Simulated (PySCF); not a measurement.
# C$_{5}$H$_{13}$NOSi$_{2}$: what the fields show

The calculation's input:

```
{"job": {"kind": "nmr", "xc": "PBE0", "basis": "pcSseg-1"}, "charge": 0, "multiplicity": 1}
C      2.269085     1.361405    -0.514002
C      2.052491     0.434256     0.399280
C      2.066304    -1.037581     0.135810
C      0.700237    -1.660675     0.454436
C     -0.344297    -1.189976    -0.535134
O     -0.174221    -1.302685    -1.730591
Si    -1.926630    -0.341956     0.135205
N     -3.019071    -0.532428    -1.178497
Si    -1.468980     1.829235     0.791152
H      2.482532     1.104766    -1.538562
H      2.244771     2.411882    -0.278372
H      1.835623     0.717645     1.421928
H      2.828554    -1.510283     0.762042
H      2.306193    -1.229201    -0.911340
H      0.391089    -1.412763     1.471206
H      0.770225    -2.747874     0.365962
H     -2.412409    -1.207529     1.228045
H     -2.631218    -0.780928    -2.075307
H     -3.834413     0.046290    -1.287759
H     -2.713483     2.550658     1.087207
H     -0.767591     2.625913    -0.219131
H     -0.665203     1.891215     2.015574
```

Launched as:

```sh
OMP_NUM_THREADS=1 python probes_run.py task.json out
```

Geometry: GFN2-xTB.

Computed with PBE0/pcSseg-1, SCF density, gas phase, non-relativistic (PySCF 2.14.0).

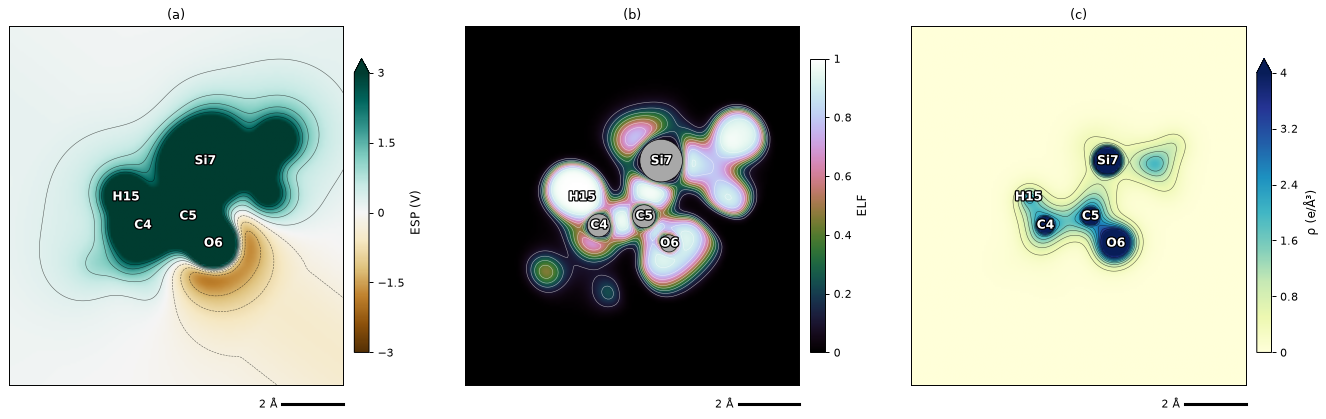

Figure 1. (a) molecular electrostatic potential; (b) electron localisation function; (c) electron density on the plane of atoms C4, C5 and O6. Grey discs cover the atomic cores in the ELF map.

Describe what can be read from this map.

Answer. The plane passes through C, O, Si and H nuclei.
C–O (1.21 Å): ρ at the midpoint is about 3.3 e/Å³; the ELF peaks at about 0.85 between the atoms: a short, multiple covalent bond.
C–Si (1.92 Å): ρ at the midpoint is about 0.93 e/Å³; the ELF peaks at about 1 between the atoms; localised, covalent bonding.
C–C (1.51 Å): ρ at the midpoint is about 1.7 e/Å³; the ELF peaks at about 0.95 between the atoms: localised, covalent bonding.
The ELF also peaks beside O6, away from the bonds: lone-pair regions.
In this plane, outside the dense part of the molecule, the potential is most negative (−1.9 V) near O6.

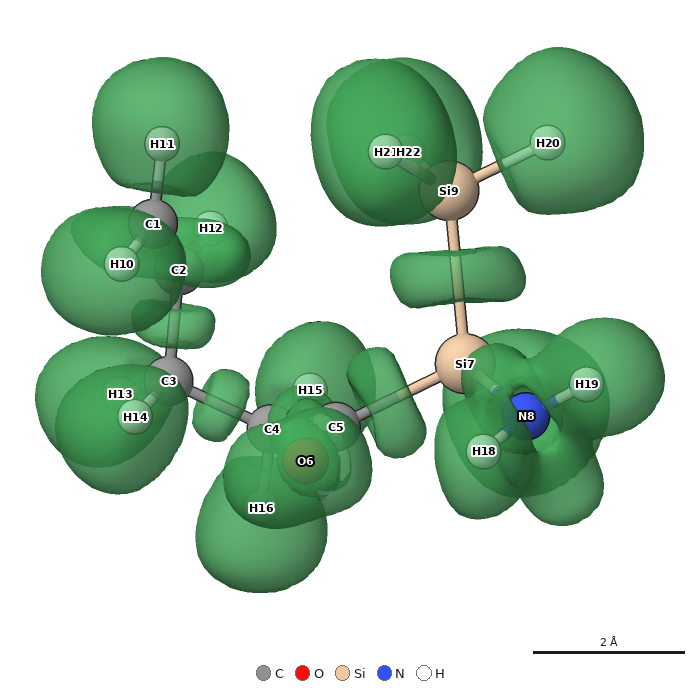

Figure 2. Isosurface of the ELF at 0.75 (green), seen at a tilt. Core shells and regions of very low density are left out.

Identify the bonds, lone pairs and shells in this picture.

Answer. At this value the surface marks out four regions between bonded C–C atoms (shared pairs), one region between bonded C–Si atoms (shared pairs), one region between bonded Si–Si atoms (shared pairs), eleven regions around hydrogen nuclei, one region on O in which the atom's valence shell and bonds are merged and one joined region spread over several atoms (H, N), in which their bonds and any lone pairs are merged. Along the contacts the grid gives the following. C–C (1.32 Å): the ELF peaks at about 0.90 between the atoms: a multiple bond.

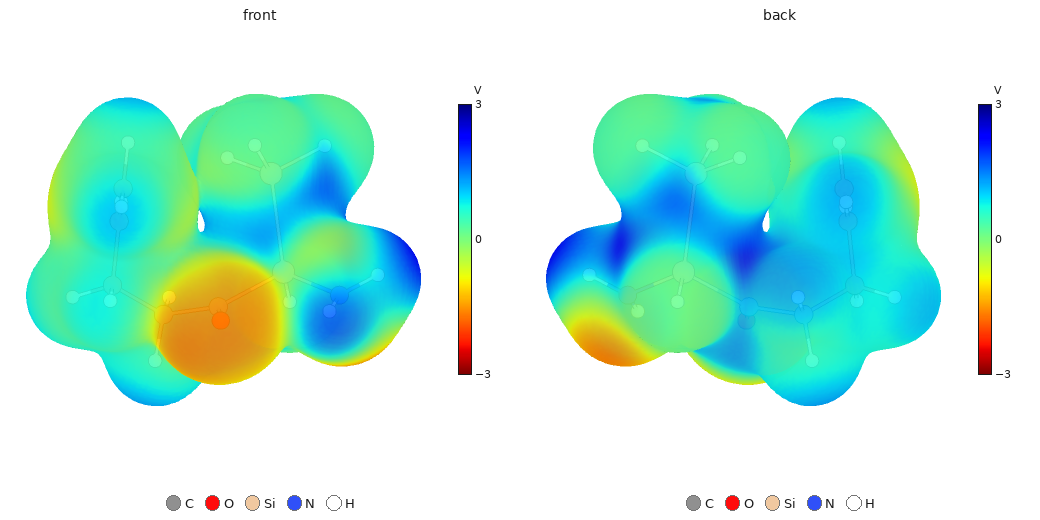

Figure 3. The molecular electrostatic potential painted on the density surface at 0.004 e/bohr³, seen from the front and from behind; the colour scale runs from red (negative) to blue (positive).

Describe the electrostatic potential map.

Answer. The most negative region (about −1.6 V, or −37 kcal/mol for a unit charge) lies over O6 and N8, the most positive (about +2.1 V, or +48 kcal/mol for a unit charge) over Si7 and H19.

The PBE0/pcSseg-1 NMR shielding run behind this (22 atoms in its input) took 1.8 min of wall time on one thread of Arm Neoverse N1, with a peak memory of 1.1 GiB. The host was shared with other jobs, which can slow a run.
